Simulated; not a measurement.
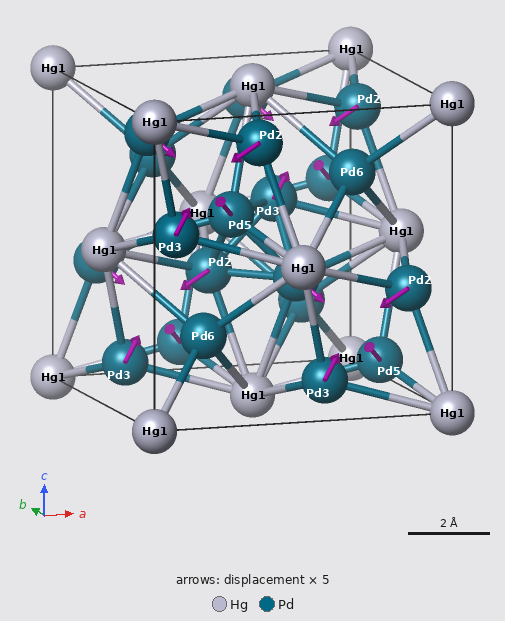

A relaxation of a crystal of HgPd$_{5}$ (a generated structure, set up in F-43m) (coarse preliminary run). The starting structure is drawn; purple arrows show the displacements (the part carried along by the change of the cell is left out), magnified 5 times.

A ball-and-stick model of the conventional cell (4 times the calculation's cell), seen slightly off an axis. Lengths and directions refer to the drawn axes.

The calculation used DFT PBE, scalar-relativistic, plane waves, PAW.

Input
```yaml
crystal:
  lattice:
    - [0.0, 3.91928601, 3.91928601]
    - [3.91928601, 0.0, 3.91928601]
    - [3.91928601, 3.91928601, 0.0]
  atoms:
    - { symbol: Hg, position: [0.0, 0.0, 0.0] }
    - { symbol: Pd, position: [0.3903385, 0.3903385, 0.3903385] }
    - { symbol: Pd, position: [0.3903385, 0.3903385, 0.82898451] }
    - { symbol: Pd, position: [0.3903385, 0.82898451, 0.3903385] }
    - { symbol: Pd, position: [0.82898451, 0.3903385, 0.3903385] }
    - { symbol: Pd, position: [0.75, 0.75, 0.75] }
basis:
  ecutwfc: 420
kpoints:
  mp_grid: { grid: [4, 4, 4] }
hamiltonian:
  xc: pbe
scf:
  occupations: { method: gaussian, width: 0.1 }
  lower_state_search: "off"
output:
  forces: true
  stress: true
  eigenvalues: true
relax:
  adjacent_minimum: "off"
  f_tol: 0.04
  max_steps: 70
  cell: { stress_tol: 0.4 }
```

Launched with:
```bash
dft run input.yaml --threads 1 --pin off --max-ram 2560MiB --backend cpu --events-out ev --progress --plain --runs-dir out
```

**What did the optimiser do to the structure, and how much energy did it gain?**

The energy falls by 2.780 eV per cell of the calculation in 2 accepted moves (4 points after the start). Largest force component: 3.1 eV/Å at the start, 0.0039 eV/Å at the end. Pressure: −3.07 GPa at the start and −0.17 GPa at the end. The line search rejected the trial step at point 2 of the run. At 1 point the geometry stayed and the basis and grid were re-selected for the new cell (energy shift of 8.5 meV per cell of the calculation at most each time). The largest moves relative to the cell, 0.19 Å, are those of Pd2, Pd3, Pd4 and Pd5. Pd2 goes along [−1 1 −1]. Hg stays in place. The drawn cell changes as follows: a = b = c 7.839 → 7.429 Å (−5.2 %); the volume changes by −14.9 %. Some distances before and after: Pd2–Pd3 3.111 → 2.631 Å, Hg1–Pd2 3.292 → 3.080 Å, Pd2–Pd3 (another image) 2.431 → 2.622 Å, Hg1–Pd6 3.394 → 3.217 Å. Among the angles between lasting bonds that change: Hg1–Pd4–Pd5 68.3° → 64.8°, Hg1–Pd4–Pd2 118.2° → 115.3°, Hg1–Pd4–Hg1 114.7° → 117.0°. The space group stays F-43m (No. 216). Cost: 52 s on 1 thread of Intel(R) Xeon(R) Processor @ 2.50GHz (Skylake/Cascade Lake), on a shared host, peak memory 0.41 GiB.
